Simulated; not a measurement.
# Emission and its phonon sideband

A model of a colour centre with displaced harmonic modes; the modes are chosen for illustration and stand for no material. The left panel shows six vibrations and how strongly an electronic transition excites each, the right one the spectrum that follows, at 400 K and 600 K. The transition without any vibration lies at 4.690 eV (dashed).

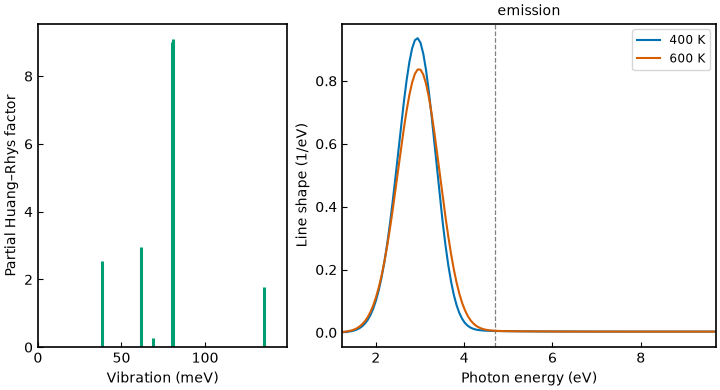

The Huang–Rhys factors add up to 25.66, the mean number of quanta that the transition leaves behind at low temperature. The mode at 80.7 meV carries the largest part of the relaxation energy, which is 2.00 eV in all. At absolute zero the zero-phonon line has a share exp(−25.66) = 7.2 × 10⁻¹² of the line shape, before the factor of the photon energy that emission and absorption add, so the spectrum is all sideband. From 400 K to 600 K the emission's width at half height goes from 945 to 1071 meV.

Unless a measurement is named, the values are calculated.

Run time: 0.65 s on 1 thread of AMD EPYC 7R43 (Zen 3), shared host (sum-sidebands (post-processing)).
